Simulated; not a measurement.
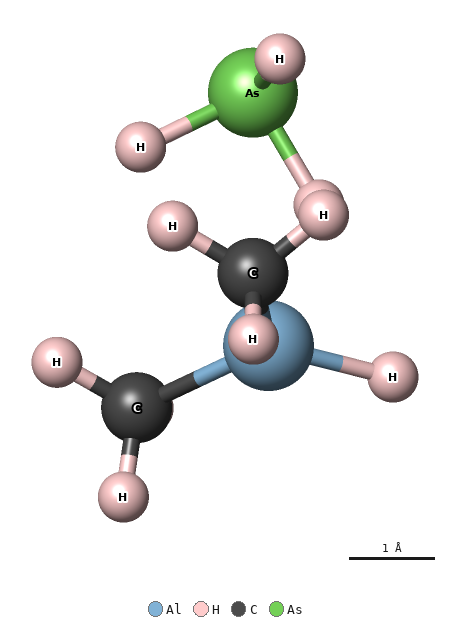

**Figure 1.** The structure as given in the input (ball-and-stick view, seen at an oblique angle). Sticks mark near contacts. Bond lengths as drawn: Al–C 1.96 Å, Al–H 1.60 Å, As–H 1.52 to 1.54 Å and C–H 1.10 to 1.11 Å.

**Run report: C2H10AlAs, nudged elastic band**

System: C2H10AlAs.
Method: RKS PBE0-D4/def2-SVP.

It belongs to a series of runs on one base structure; here: band between the two ends.

**Log**
```
Engine: dft, aarch64-unknown-linux-gnu
Functional definition: PBE0
  parameter a = 0.25
  parameter kappa = 0.804
  parameter beta = 0.06672455060314922
  exchange = (1 - a)*pbe_x(kappa = kappa, mu = beta*pi^2/3) + a*exact_x
  correlation = pbe_c(beta = beta)
1385 factors; integrals over basis functions are off by at most 3.3e-4 eV
mean field evaluation 1: about -69641.5434 eV, gradient 6.0e1 eV
mean field evaluation 2: about -69638.2884 eV, gradient 6.6e1 eV
mean field evaluation 4: about -69650.4907 eV, gradient 9.4e-1 eV
mean field evaluation 8: about -69650.5064 eV, gradient 1.7e-2 eV
mean field -69650.50635453 eV, -2559.6088977202 hartree, gradient 4.7e-5 eV, S^2 0.000000; 0 other end points of the search recorded, 0 dependent functions left out
the calculation of the forces begins
reference -69650.50638526 eV, -2559.6088988494 hartree; 34, 34 occupied and 94, 94 virtual orbitals, 1385 factors
1386 factors; integrals over basis functions are off by at most 8.6e-4 eV
mean field evaluation 16: about -69638.4990 eV, gradient 6.6e1 eV
mean field -69650.85554574 eV, -2559.6217302602 hartree, gradient 8.8e-6 eV, S^2 0.000000; 0 other end points of the search recorded, 0 dependent functions left out
[... from here on the field's lines of each further geometry are left out, up to the last ...]
NEB iter   1: max|band force component| = 2.598e0 eV/Å  barrier→ = 0.9389 eV  barrier← = 1.2877 eV  Δτ_max = 0.2000 Å  (173 SCF iters)
NEB iter   2: max|band force component| = 1.082e0 eV/Å  barrier→ = 0.5948 eV  barrier← = 0.9437 eV  Δτ_max = 0.1984 Å  (132 SCF iters)
NEB iter   3: max|band force component| = 9.610e-1 eV/Å  barrier→ = 0.5384 eV  barrier← = 0.8872 eV  Δτ_max = 0.1978 Å  (127 SCF iters)
NEB iter   4: max|band force component| = 6.179e-1 eV/Å  barrier→ = 0.5723 eV  barrier← = 0.9211 eV  Δτ_max = 0.1498 Å  (120 SCF iters)
NEB iter   5: max|band force component| = 3.680e-1 eV/Å  barrier→ = 0.5479 eV  barrier← = 0.8968 eV  CI = image 2  Δτ_max = 0.2000 Å  (121 SCF iters)
NEB iter   6: max|band force component| = 4.192e-1 eV/Å  barrier→ = 0.6553 eV  barrier← = 1.0042 eV  CI = image 2  Δτ_max = 0.0994 Å  (125 SCF iters)
NEB iter   7: max|band force component| = 2.142e-1 eV/Å  barrier→ = 0.6166 eV  barrier← = 0.9655 eV  CI = image 2  Δτ_max = 0.1004 Å  (121 SCF iters)
NEB iter   8: max|band force component| = 1.430e-1 eV/Å  barrier→ = 0.6097 eV  barrier← = 0.9586 eV  CI = image 2  Δτ_max = 0.0464 Å  (119 SCF iters)
NEB iter   9: max|band force component| = 7.562e-2 eV/Å  barrier→ = 0.6023 eV  barrier← = 0.9512 eV  CI = image 2  Δτ_max = 0.0568 Å  (115 SCF iters)
NEB iter  10: max|band force component| = 3.919e-2 eV/Å  barrier→ = 0.6005 eV  barrier← = 0.9494 eV  CI = image 2  Δτ_max = 0.0293 Å  (116 SCF iters)
the calculation of the forces begins
reference -69650.84458481 eV, -2559.6213274536 hartree; 34, 34 occupied and 94, 94 virtual orbitals, 1386 factors
1387 factors; integrals over basis functions are off by at most 1.2e-3 eV
mean field -69649.89546921 eV, -2559.5864480987 hartree, gradient 1.8e-5 eV, S^2 0.000000; 1 other end points of the search recorded, 0 dependent functions left out
the calculation of the forces begins
reference -69649.89549939 eV, -2559.5864492078 hartree; 34, 34 occupied and 94, 94 virtual orbitals, 1387 factors
NEB iter  11: max|band force component| = 1.715e-2 eV/Å  barrier→ = 0.5999 eV  barrier← = 0.9487 eV  CI = image 2  Δτ_max = 0.0000 Å  (241 SCF iters)
```

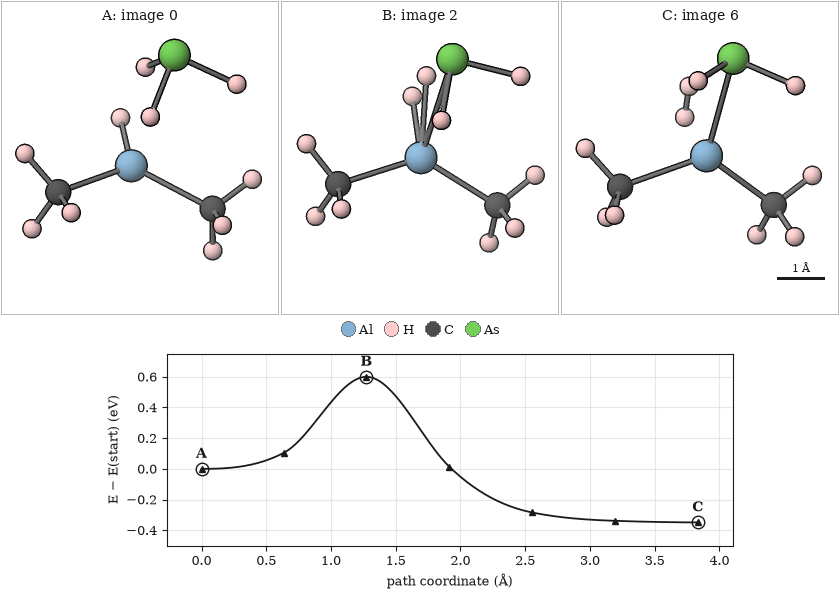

**Figure 2.** Images of the last band (counted from 0; ball-and-stick, seen at a tilt) above the energy along the path; the line is a cubic interpolation that uses the forces. The highest image is number 2, 0.600 eV above the start and 0.949 eV above the end (the climbing image); the end lies 0.349 eV below the start. The path is 3.83 Å long. The band converged in 11 iterations.

```
Total energy: -69650.14813305 eV, -2559.5957333236 hartree
Atom 0 at    -0.275055     0.324114     0.053720 Å, force     0.002188    -0.004390    -0.004757 eV/Å
Atom 1 at    -1.387531     0.881638    -1.126999 Å, force    -0.007877     0.008192     0.011312 eV/Å
Atom 2 at     1.075997     1.701507     0.357546 Å, force     0.011564    -0.015809     0.000292 eV/Å
Atom 3 at    -1.102743    -0.963715     1.264550 Å, force     0.007507    -0.005507    -0.006269 eV/Å
Atom 4 at    -0.687084     0.188185    -1.641465 Å, force     0.005050    -0.006998    -0.005436 eV/Å
Atom 5 at     0.636393    -1.053090    -2.145577 Å, force    -0.014469     0.007290     0.011000 eV/Å
Atom 6 at     1.343788     2.221727    -0.576192 Å, force     0.001634     0.001789     0.000232 eV/Å
Atom 7 at     2.001190     1.267954     0.773029 Å, force    -0.004613     0.005364     0.001219 eV/Å
Atom 8 at     0.724027     2.464167     1.071478 Å, force    -0.007386     0.002464    -0.002539 eV/Å
Atom 9 at    -1.583428    -0.465219     2.122460 Å, force    -0.001208     0.006467    -0.003482 eV/Å
Atom 10 at    -0.348351    -1.658614     1.669744 Å, force    -0.005635     0.001876     0.002591 eV/Å
Atom 11 at    -1.870683    -1.567000     0.755292 Å, force    -0.001390     0.001454     0.000913 eV/Å
Atom 12 at    -0.146422    -2.245016    -1.604063 Å, force     0.008202    -0.001409    -0.000761 eV/Å
Atom 13 at     1.619904    -1.096539    -0.973521 Å, force     0.006434    -0.000785    -0.004313 eV/Å
Dipole moment:    -0.049476     0.009869     0.161276 e Å
this run last wrote the band of iteration 11 to [file]
```

**The last band as extended XYZ (Å, eV, eV/Å)**
```
14
Properties=species:S:1:pos:R:3:forces:R:3 image=0 energy=-69650.74797
Al   -0.6400    0.6504    0.1206    0.0043  -0.0046   0.0008
H    -1.7720    1.2773   -0.8253    0.0017   0.0011   0.0050
C     1.0187    1.6667    0.3949   -0.0034  -0.0072   0.0058
C    -1.0881   -0.9035    1.2344    0.0008   0.0120  -0.0039
H    -0.2434   -0.1566   -1.9849    0.0004  -0.0021   0.0004
As    0.7306   -1.3144   -2.2651    0.0003   0.0000  -0.0001
H     1.3702    2.1651   -0.5237    0.0006  -0.0007   0.0050
H     1.8439    1.0501    0.7882   -0.0046   0.0042  -0.0026
H     0.8423    2.4684    1.1353    0.0003   0.0017  -0.0086
H    -1.5693   -0.5603    2.1686   -0.0003  -0.0024   0.0005
H    -0.2018   -1.4874    1.5317    0.0004  -0.0012  -0.0010
H    -1.8033   -1.5860    0.7474   -0.0001  -0.0011   0.0007
H    -0.1010   -2.2968   -1.4511    0.0002   0.0004  -0.0020
H     1.6133   -0.9730   -1.0710   -0.0006  -0.0001   0.0001
14
Properties=species:S:1:pos:R:3:forces:R:3 image=1 energy=-69650.64266
Al   -0.4721    0.5031    0.1040   -0.1641   0.1482   0.0370
H    -1.5520    1.0526   -0.9560   -0.1350   0.1408   0.1389
C     1.0690    1.6870    0.3773    0.0090  -0.0262   0.0183
C    -1.0847   -0.9509    1.2687    0.0204  -0.0019   0.0016
H    -0.3771   -0.0680   -1.8274    0.2501  -0.2099  -0.1622
As    0.6748   -1.1518   -2.2417    0.0146  -0.0660  -0.0636
H     1.3470    2.1996   -0.5591    0.0048  -0.0111   0.0080
H     1.9756    1.2179    0.7912   -0.0149  -0.0365   0.0164
H     0.7673    2.4804    1.0846    0.0252   0.0185   0.0103
H    -1.5814   -0.5022    2.1479   -0.0015  -0.0204   0.0219
H    -0.3000   -1.6216    1.6527    0.0374   0.0261  -0.0090
H    -1.8453   -1.5683    0.7626    0.0150  -0.0004   0.0053
H    -0.1555   -2.2652   -1.6178    0.0008  -0.0223  -0.0098
H     1.5344   -1.0125   -0.9868   -0.0619   0.0609  -0.0131
14
Properties=species:S:1:pos:R:3:forces:R:3 image=2 energy=-69650.14810
Al   -0.2751    0.3241    0.0537    0.0022  -0.0044  -0.0048
H    -1.3875    0.8816   -1.1270   -0.0079   0.0082   0.0113
C     1.0760    1.7015    0.3575    0.0116  -0.0158   0.0003
C    -1.1027   -0.9637    1.2646    0.0075  -0.0055  -0.0063
H    -0.6871    0.1882   -1.6415    0.0050  -0.0070  -0.0054
As    0.6364   -1.0531   -2.1456   -0.0145   0.0073   0.0110
H     1.3438    2.2217   -0.5762    0.0016   0.0018   0.0002
H     2.0012    1.2680    0.7730   -0.0046   0.0054   0.0012
H     0.7240    2.4642    1.0715   -0.0074   0.0025  -0.0025
H    -1.5834   -0.4652    2.1225   -0.0012   0.0065  -0.0035
H    -0.3484   -1.6586    1.6697   -0.0056   0.0019   0.0026
H    -1.8707   -1.5670    0.7553   -0.0014   0.0015   0.0009
H    -0.1464   -2.2450   -1.6041    0.0082  -0.0014  -0.0008
H     1.6199   -1.0965   -0.9735    0.0064  -0.0008  -0.0043
14
Properties=species:S:1:pos:R:3:forces:R:3 image=3 energy=-69650.73334
Al   -0.0720    0.1434   -0.0102    0.2658  -0.2504  -0.0913
H    -1.5010    0.9552   -1.1721   -0.1649   0.1127  -0.0465
C     1.0584    1.7013    0.3520   -0.0250  -0.0083  -0.0091
C    -1.1059   -0.9416    1.2517   -0.0076   0.0364  -0.0199
H    -1.0226    0.4693   -1.5980   -0.4561   0.3836   0.0652
As    0.7306   -1.0762   -2.0399    0.1252  -0.0273   0.1576
H     1.3366    2.2292   -0.5745   -0.0088   0.0125   0.0056
H     1.9976    1.2983    0.7742    0.0034   0.0440   0.0053
H     0.6767    2.4423    1.0711   -0.0655  -0.0334   0.0007
H    -1.5771   -0.4158    2.0969    0.0168   0.0665  -0.0417
H    -0.3781   -1.6551    1.6809   -0.0366  -0.0073   0.0183
H    -1.8742   -1.5512    0.7495   -0.0037   0.0185  -0.0054
H    -0.0799   -2.2911   -1.5924    0.0928  -0.0629   0.0048
H     1.8109   -1.3079   -0.9891    0.2641  -0.2845  -0.0436
14
Properties=species:S:1:pos:R:3:forces:R:3 image=4 energy=-69651.03205
Al    0.0519    0.0417   -0.0349    0.0401  -0.0329   0.0048
H    -1.6384    1.0931   -1.0433   -0.0437   0.0433   0.0401
C     1.0509    1.6833    0.3584   -0.0096  -0.0062  -0.0055
C    -1.0917   -0.9200    1.2347   -0.0056   0.0201  -0.0075
H    -1.2760    0.6776   -1.5835   -0.0761   0.0644   0.0025
As    0.8377   -1.1670   -2.0232    0.0353  -0.0311   0.0094
H     1.2956    2.2515   -0.5540   -0.0099   0.0040   0.0077
H     2.0166    1.3823    0.8034    0.0094   0.0258   0.0151
H     0.5699    2.3688    1.0742   -0.0306  -0.0248  -0.0027
H    -1.5549   -0.3055    2.0231    0.0081   0.0334  -0.0257
H    -0.4440   -1.6592    1.7405   -0.0186  -0.0062   0.0233
H    -1.8836   -1.5010    0.7344   -0.0029   0.0157  -0.0024
H     0.0501   -2.4075   -1.6086    0.0380  -0.0335  -0.0072
H     2.0159   -1.5380   -1.1211    0.0660  -0.0719  -0.0519
14
Properties=species:S:1:pos:R:3:forces:R:3 image=5 energy=-69651.08647
Al    0.1095   -0.0446   -0.0389   -0.0020   0.0041   0.0082
H    -1.6744    1.1807   -0.8730    0.0013   0.0002   0.0095
C     1.0613    1.6232    0.3658   -0.0048  -0.0050  -0.0059
C    -1.1214   -0.9000    1.2252   -0.0040   0.0050  -0.0056
H    -1.4119    0.8260   -1.5011   -0.0091   0.0098  -0.0013
As    0.7999   -1.2486   -2.0662   -0.0011  -0.0077  -0.0041
H     1.3009    2.2037   -0.5401    0.0033  -0.0018   0.0025
H     2.0245    1.3914    0.8537    0.0052   0.0011   0.0056
H     0.5046    2.2791    1.0554   -0.0037  -0.0066  -0.0023
H    -1.5948   -0.1946    1.9275   -0.0003   0.0067  -0.0066
H    -0.5547   -1.6278    1.8330   -0.0049  -0.0029   0.0094
H    -1.9165   -1.4714    0.7191   -0.0018   0.0003   0.0028
H     0.2922   -2.5784   -1.5184    0.0074  -0.0101   0.0034
H     2.1809   -1.4389   -1.4420    0.0145   0.0068  -0.0155
14
Properties=species:S:1:pos:R:3:forces:R:3 image=6 energy=-69651.09684
Al    0.0961   -0.0886   -0.0352   -0.0029   0.0091   0.0043
H    -1.6848    1.2133   -0.8072    0.0050  -0.0021  -0.0083
C     1.0891    1.5530    0.3737    0.0252   0.0144  -0.0080
C    -1.1784   -0.8838    1.2261    0.0025  -0.0061  -0.0005
H    -1.4476    0.8939   -1.4631   -0.0050   0.0026   0.0059
As    0.6921   -1.3183   -2.0751    0.0216  -0.0168   0.0143
H     1.3928    2.1020   -0.5335   -0.0068  -0.0123   0.0231
H     2.0198    1.2997    0.9132   -0.0202   0.0047  -0.0091
H     0.5243    2.2454    1.0203    0.0046  -0.0117  -0.0073
H    -1.6909   -0.1321    1.8489   -0.0003   0.0021  -0.0009
H    -0.6379   -1.5547    1.9175   -0.0025  -0.0006   0.0000
H    -1.9451   -1.4987    0.7276    0.0004   0.0004   0.0014
H     0.5923   -2.6594   -1.3547   -0.0078   0.0059  -0.0043
H     2.1782   -1.1718   -1.7585   -0.0138   0.0104  -0.0107
```

This output came from the following input.

**The input**
```yaml
crystal:
  periodic: [false, false, false]
  atoms:
    - { symbol: Al, position_ang: [-0.64001, 0.650399, 0.120589] }
    - { symbol: H, position_ang: [-1.771962, 1.277274, -0.825325] }
    - { symbol: C, position_ang: [1.018718, 1.666746, 0.394886] }
    - { symbol: C, position_ang: [-1.088132, -0.903457, 1.234449] }
    - { symbol: H, position_ang: [-0.243411, -0.156641, -1.984891] }
    - { symbol: As, position_ang: [0.730556, -1.314375, -2.265051] }
    - { symbol: H, position_ang: [1.370157, 2.165139, -0.523714] }
    - { symbol: H, position_ang: [1.843878, 1.050127, 0.788171] }
    - { symbol: H, position_ang: [0.842314, 2.468422, 1.135304] }
    - { symbol: H, position_ang: [-1.569311, -0.560272, 2.168622] }
    - { symbol: H, position_ang: [-0.201782, -1.487427, 1.531663] }
    - { symbol: H, position_ang: [-1.803336, -1.58604, 0.747407] }
    - { symbol: H, position_ang: [-0.101006, -2.29676, -1.451137] }
    - { symbol: H, position_ang: [1.613329, -0.973034, -1.070971] }
basis:
  gaussian: { orbitals: def2-SVP }
hamiltonian:
  xc: pbe0
  dispersion: d4
neb:
  order_check: false
  images: 5
  f_tol: 0.03
  max_iterations: 60
  final_atoms:
    - { symbol: Al, position_ang: [0.096065, -0.08859481, -0.03515555] }
    - { symbol: H, position_ang: [-1.68476744, 1.21329006, -0.80723198] }
    - { symbol: C, position_ang: [1.08908712, 1.55304443, 0.37369883] }
    - { symbol: C, position_ang: [-1.17837715, -0.88376868, 1.22612528] }
    - { symbol: H, position_ang: [-1.44763276, 0.89394614, -1.46306375] }
    - { symbol: As, position_ang: [0.69209199, -1.31829216, -2.07513455] }
    - { symbol: H, position_ang: [1.3927601, 2.10198628, -0.53353752] }
    - { symbol: H, position_ang: [2.01983794, 1.29974407, 0.91320929] }
    - { symbol: H, position_ang: [0.52431245, 2.24541973, 1.02034112] }
    - { symbol: H, position_ang: [-1.69091929, -0.13206855, 1.8489333] }
    - { symbol: H, position_ang: [-0.63787307, -1.5547458, 1.91745187] }
    - { symbol: H, position_ang: [-1.94512666, -1.49871484, 0.7275858] }
    - { symbol: H, position_ang: [0.59229334, -2.65937535, -1.35467787] }
    - { symbol: H, position_ang: [2.17825041, -1.17176952, -1.75854226] }
  initial_path:
    images:
      - { positions_ang: [[-0.64001, 0.650399, 0.120589], [-1.771962, 1.277274, -0.825325], [1.018718, 1.666746, 0.394886], [-1.088132, -0.903457, 1.234449], [-0.243411, -0.156641, -1.984891], [0.730556, -1.314375, -2.265051], [1.370157, 2.165139, -0.523714], [1.843878, 1.050127, 0.788171], [0.842314, 2.468422, 1.135304], [-1.569311, -0.560272, 2.168622], [-0.201782, -1.487427, 1.531663], [-1.803336, -1.58604, 0.747407], [-0.101006, -2.29676, -1.451137], [1.613329, -0.973034, -1.070971]] }
      - { positions_ang: [[-0.44696039, 0.4964461, 0.1145797], [-1.63675153, 1.10151895, -0.98675565], [1.05372885, 1.69170635, 0.39119664], [-1.09243829, -0.93178976, 1.25659726], [-0.38471511, -0.05271452, -1.88154015], [0.73028328, -1.25354974, -2.25712082], [1.28411991, 2.23311725, -0.52134025], [1.9525722, 1.18567144, 0.70836735], [0.84206656, 2.44176779, 1.16345156], [-1.56037321, -0.53054251, 2.16542936], [-0.30688689, -1.5997608, 1.58967049], [-1.84705296, -1.53493002, 0.7452095], [-0.1266124, -2.25894586, -1.50888564], [1.53902196, -0.98789367, -0.97885736]] }
      - { positions_ang: [[-0.25391078, 0.3424932, 0.1085704], [-1.50154105, 0.9257639, -1.1481863], [1.0887397, 1.7166667, 0.38750728], [-1.09674458, -0.96012251, 1.27874553], [-0.52601922, 0.05121195, -1.7781893], [0.73001056, -1.19272447, -2.24919064], [1.19808282, 2.30109549, -0.5189665], [2.06126641, 1.32121587, 0.6285637], [0.84181913, 2.41511358, 1.19159913], [-1.55143542, -0.50081302, 2.16223672], [-0.41199178, -1.7120946, 1.64767799], [-1.89076991, -1.48382004, 0.743012], [-0.1522188, -2.22113172, -1.56663429], [1.46471493, -1.00275335, -0.88674371]] }
      - { positions_ang: [[-0.06086117, 0.1885403, 0.1025611], [-1.36633058, 0.75000885, -1.30961696], [1.12375055, 1.74162705, 0.38381791], [-1.10105087, -0.98845527, 1.30089379], [-0.66732333, 0.15513843, -1.67483845], [0.72973784, -1.13189921, -2.24126046], [1.11204573, 2.36907374, -0.51659275], [2.16996061, 1.45676031, 0.54876005], [0.84157169, 2.38845938, 1.21974669], [-1.54249763, -0.47108353, 2.15904408], [-0.51709667, -1.8244284, 1.70568548], [-1.93448687, -1.43271006, 0.7408145], [-0.1778252, -2.18331757, -1.62438293], [1.39040789, -1.01761302, -0.79463007]] }
      - { positions_ang: [[-0.00855244, 0.09616193, 0.05665555], [-1.4724762, 0.90443592, -1.1421553], [1.11219607, 1.67876617, 0.38044488], [-1.1268263, -0.95355974, 1.27597096], [-0.92742647, 0.40140767, -1.60424689], [0.71718922, -1.19403019, -2.18588516], [1.20561719, 2.28004458, -0.52224101], [2.11991972, 1.40442156, 0.67024313], [0.73581861, 2.34077949, 1.15327817], [-1.59197151, -0.35807853, 2.05567382], [-0.55735547, -1.7345342, 1.77627428], [-1.93803347, -1.45471165, 0.73640493], [0.07888098, -2.3420035, -1.53448125], [1.65302207, -1.06899852, -1.11593413]] }
      - { positions_ang: [[0.04375628, 0.00378356, 0.01075], [-1.57862182, 1.05886299, -0.97469364], [1.1006416, 1.6159053, 0.37707186], [-1.15260173, -0.91866421, 1.25104812], [-1.18752961, 0.64767691, -1.53365532], [0.70464061, -1.25616117, -2.13050986], [1.29918865, 2.19101543, -0.52788927], [2.06987883, 1.35208282, 0.79172621], [0.63006553, 2.29309961, 1.08680964], [-1.6414454, -0.24507354, 1.95230356], [-0.59761427, -1.64464, 1.84686307], [-1.94158006, -1.47671325, 0.73199537], [0.33558716, -2.50068942, -1.44457956], [1.91563624, -1.12038402, -1.43723819]] }
      - { positions_ang: [[0.096065, -0.08859481, -0.03515555], [-1.68476744, 1.21329006, -0.80723198], [1.08908712, 1.55304443, 0.37369883], [-1.17837715, -0.88376868, 1.22612528], [-1.44763276, 0.89394614, -1.46306375], [0.69209199, -1.31829216, -2.07513455], [1.3927601, 2.10198628, -0.53353752], [2.01983794, 1.29974407, 0.91320929], [0.52431245, 2.24541973, 1.02034112], [-1.69091929, -0.13206855, 1.8489333], [-0.63787307, -1.5547458, 1.91745187], [-1.94512666, -1.49871484, 0.7275858], [0.59229334, -2.65937535, -1.35467787], [2.17825041, -1.17176952, -1.75854226]] }
```

Command:
```bash
dft run input.yaml --threads 4 --pin off --max-ram 5120MiB --backend cpu --events-out ev --progress --plain --runs-dir out
```

**Key numbers**

```tsv
quantity	value
outcome	converged
highest image above the start	0.600 eV
highest image above the end	0.949 eV
hardware	4 threads of Arm Neoverse N1, 16 GiB of memory available, shared host
wall time	3.5 min (CPU time 13 min)
peak memory	0.34 GiB
```

**Remarks**

Whether the highest image is a saddle point, and of what order, was not checked.
